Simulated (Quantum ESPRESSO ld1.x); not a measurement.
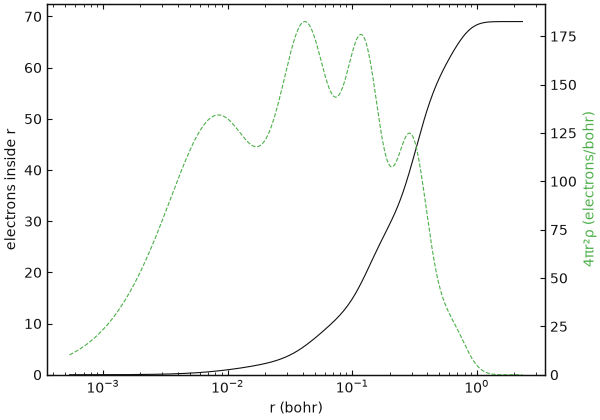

The neptunium ion Np²⁴⁺ in the configuration [Xe] 4f14 5d1. Theory: scalar-relativistic Kohn-Sham, relativistic LDA (MacDonald-Vosko exchange, VWN5 correlation), spin-unpolarised, spherical densities, point nucleus (computed with Quantum ESPRESSO ld1.x 7.5).

The plot shows the number of electrons inside radius r (solid) and the radial density 4πr²ρ (dashed).

### Read the plot.

The count levels off at 69 electrons. Half of them lie within 0.246 bohr, 90 % within 0.612 bohr and 99 % within 0.991 bohr. The radial density has minima at 0.0170, 0.0739 and 0.208 bohr, where the count stands at 1.8, 10.8 and 30.2; these part the shells that the density resolves.

Run time: the calculation behind this took 1.5 s (wall time) on one thread (processor not recorded).
